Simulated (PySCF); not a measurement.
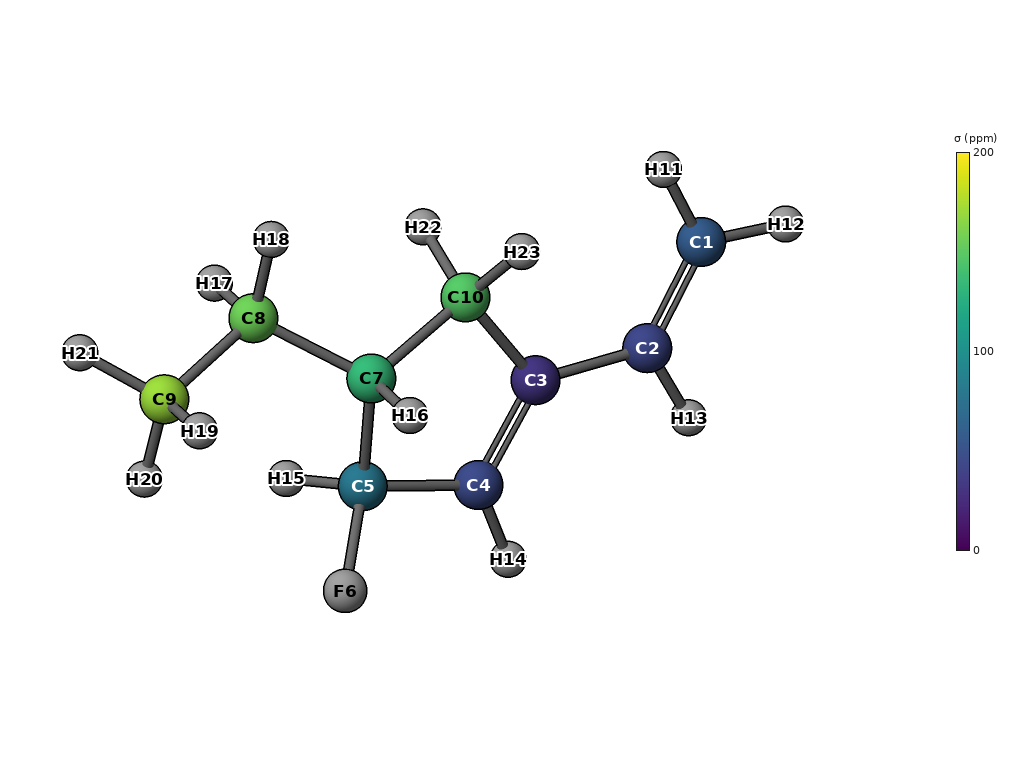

Atoms are coloured by their isotropic NMR shieldings (C only, the others grey). The computed structure is the end point of a PBE0-D3(BJ)/def2-SVP optimisation. No frequency run is at hand to confirm it as a minimum. Properties computed with GIAO PBE0/pcSseg-1 NMR shielding, non-relativistic, IEF-PCM water (PySCF 2.14.0).

**Which C atom is the most shielded (lowest chemical shift)?**

C9 (170.2 ppm).

**Which C atom is the least shielded (highest chemical shift)?**

C3 (31.8 ppm).

**How wide is the range of C shifts?**

138.4 ppm.

List the isotropic NMR shieldings of the C atoms.

| atom | σ (ppm) |
| --- | --- |
| C1 | 57.9 |
| C2 | 43.3 |
| C3 | 31.8 |
| C4 | 45.5 |
| C5 | 79.7 |
| C7 | 134.0 |
| C8 | 155.5 |
| C9 | 170.2 |
| C10 | 147.2 |

The PBE0/pcSseg-1 NMR shielding run behind this (23 atoms in its input) took 72 s of wall time on one thread of Intel Xeon Platinum 8259CL, with a peak memory of 1.2 GiB. The host was shared with other jobs.
